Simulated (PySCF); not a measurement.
# NMR shielding calculation of C$_{2}$H$_{7}$GeNO

System: C$_{2}$H$_{7}$GeNO, SMILES [CH3][GeH2][C](N)=O.
Method: GIAO WP04/pcSseg-1 NMR shielding, non-relativistic, gas phase (PySCF 2.14.0).

The geometry comes from this level: GFN2-xTB. Figures and captions count atoms from 1; the log counts them from 0 in places.

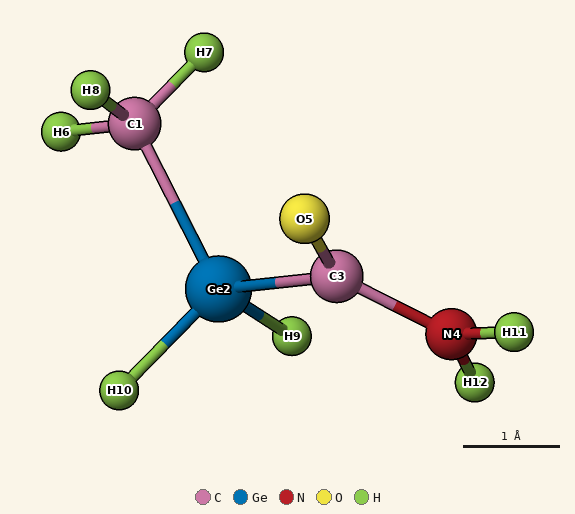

The structure as given in the input (ball-and-stick view, seen at a tilt; atoms are numbered from 1 in the order of the input). Sticks mark near contacts. Bond lengths as drawn: C–Ge 1.96 to 2.01 Å, C–H 1.09 Å, C–N 1.35 Å, C–O 1.21 Å, Ge–H 1.51 to 1.52 Å and H–N 1.01 Å.

### Input file
```
{"job": {"kind": "nmr", "xc": "WP04", "basis": "pcSseg-1", "pop": true}, "charge": 0, "multiplicity": 1}
C     -1.967463     0.230230     0.561661
Ge    -0.487061    -0.234814    -0.642327
C      1.239859    -0.325414     0.373538
N      2.318615     0.221631    -0.216704
O      1.286042    -0.849085     1.463999
H     -2.927917     0.155402     0.058435
H     -1.851868     1.243705     0.937934
H     -1.964682    -0.448654     1.410913
H     -0.359266     0.748485    -1.793946
H     -0.753814    -1.567574    -1.292654
H      3.217134     0.189431     0.243197
H      2.251619     0.635971    -1.130073
```

The first line tells a small driver script what to run in PySCF; the rest is the geometry in Å.

Run on 1 CPU thread, shared host.

Launch command:
```bash
OMP_NUM_THREADS=1 python <driver script> task.json out
```

### The program's output
```
coarse grid: 45384 points
cycle   1  E = -2302.8389314174  dE = -5.042e-02  |g| = 1.248e+00  |ddm| = 3.174e+00
cycle   2  E = -2300.8558535141  dE =  1.983e+00  |g| = 3.018e+00  |ddm| = 4.431e+00
cycle   3  E = -2303.0525579599  dE = -2.197e+00  |g| = 5.598e-01  |ddm| = 4.167e+00
cycle   4  E = -2303.1081493715  dE = -5.559e-02  |g| = 2.893e-01  |ddm| = 5.531e-01
cycle   5  E = -2303.1246976693  dE = -1.655e-02  |g| = 5.369e-02  |ddm| = 2.056e-01
cycle   6  E = -2303.1252412047  dE = -5.435e-04  |g| = 2.399e-02  |ddm| = 5.467e-02
cycle   7  E = -2303.1253780580  dE = -1.369e-04  |g| = 5.033e-03  |ddm| = 2.083e-02
cycle   8  E = -2303.1253835068  dE = -5.449e-06  |g| = 1.538e-03  |ddm| = 4.597e-03
final grid: 95264 points
cycle   9  E = -2303.1253670806  dE =  8.043e-07  |g| = 2.653e-03  |ddm| = 2.972e-03
cycle  10  E = -2303.1253621353  dE =  4.945e-06  |g| = 5.732e-03  |ddm| = 5.091e-03
cycle  11  E = -2303.1253681451  dE = -6.010e-06  |g| = 8.845e-04  |ddm| = 3.851e-03
cycle  12  E = -2303.1253682594  dE = -1.143e-07  |g| = 5.843e-05  |ddm| = 5.228e-04
cycle  13  E = -2303.1253682601  dE = -7.053e-10  |g| = 6.655e-06  |ddm| = 4.050e-05
```

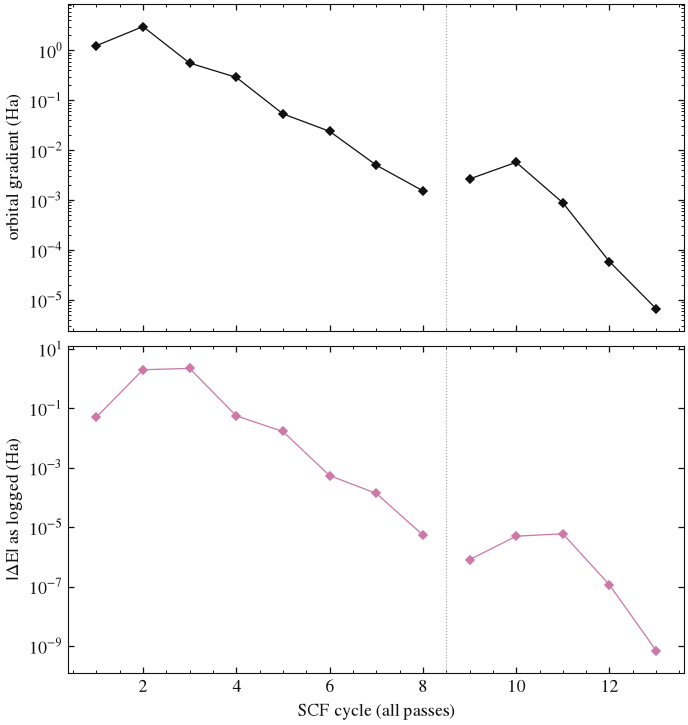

Convergence of the self-consistent field: orbital gradient and size of the energy change against the SCF cycle. The dotted line marks the change from a coarse to the final integration grid. The first 8 cycles use a coarse grid, the final grid takes over at cycle 9, and the field converges after 13 cycles in all.

```
converged SCF energy = -2303.1253682601

GIAO shielding tensors (ppm)
atom      isotropic    diamagn.    paramagn.     s11        s22        s33       span
  0 C      178.936     252.094     -73.158    172.850    181.724    182.234      9.384
  1 Ge    1459.598    2761.698   -1302.099   1356.665   1460.605   1561.525    204.860
  2 C       -7.004     252.977    -259.981    -95.078     -6.427     80.493    175.570
  3 N      123.119     323.834    -200.715      9.298    135.881    224.178    214.880
  4 O     -144.522     404.531    -549.053   -506.778   -224.204    297.418    804.196
  5 H       31.662      28.956       2.707     27.033     28.507     39.447     12.414
  6 H       31.505      31.201       0.303     26.925     28.852     38.736     11.810
  7 H       31.086      30.846       0.240     26.153     28.835     38.269     12.116
  8 H       28.299      31.214      -2.915     21.820     24.231     38.845     17.026
  9 H       28.374      30.349      -1.976     22.442     23.608     39.071     16.628
 10 H       26.759      29.496      -2.737     21.749     23.689     34.839     13.090
 11 H       26.728      32.853      -6.125     22.073     26.404     31.708      9.635
```

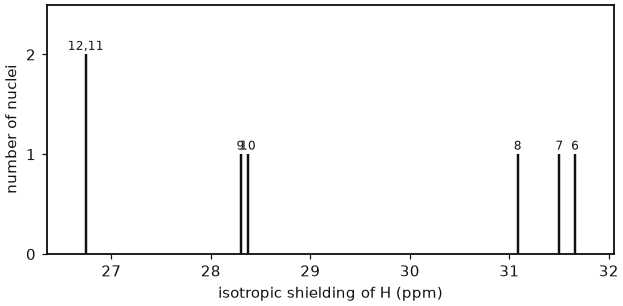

Isotropic shieldings of the hydrogen nuclei in this fixed geometry, labelled by atom number; shielding grows to the right, so chemical shift grows to the left. The least shielded is H12 (26.7 ppm), the most shielded H6 (31.7 ppm).

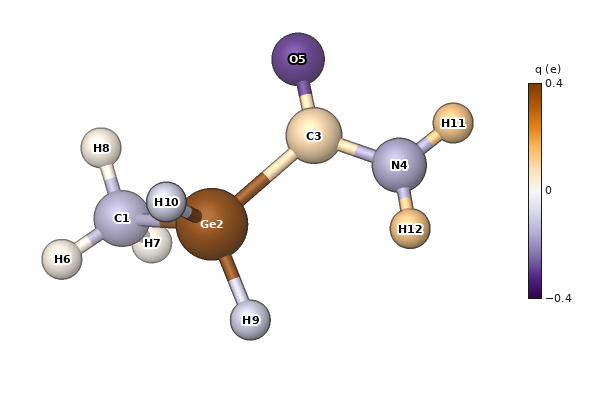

Hirshfeld charges, as the colour of each atom (ball-and-stick view, seen at a tilt; atoms are numbered from 1 in the order of the input). By element: C −0.17 to +0.09, Ge +0.38, N −0.16, O −0.32 and H −0.10 to +0.14 e.

### Summary

| quantity | value |
| --- | --- |
| outcome | converged |
| total energy | −2303.125368 hartree |
| HOMO | −8.02 eV |
| LUMO | −2.03 eV |
| dipole moment | 3.22 D |
| isotropic shielding, C | −7.0 to 178.9 ppm |
| isotropic shielding, Ge | 1459.6 ppm |
| isotropic shielding, N | 123.1 ppm |
| isotropic shielding, O | −144.5 ppm |
| isotropic shielding, H | 26.7 to 31.7 ppm |
| wall time | 21 s |
| peak memory | 0.83 GiB |

### Notes

Settings chosen away from the usual ones: WP04/pcSseg-1. Spin–orbit coupling is left out, which matters for the heavy atoms.

Hardware: one thread of Intel Xeon Platinum 8259CL. The machine was shared with other jobs.
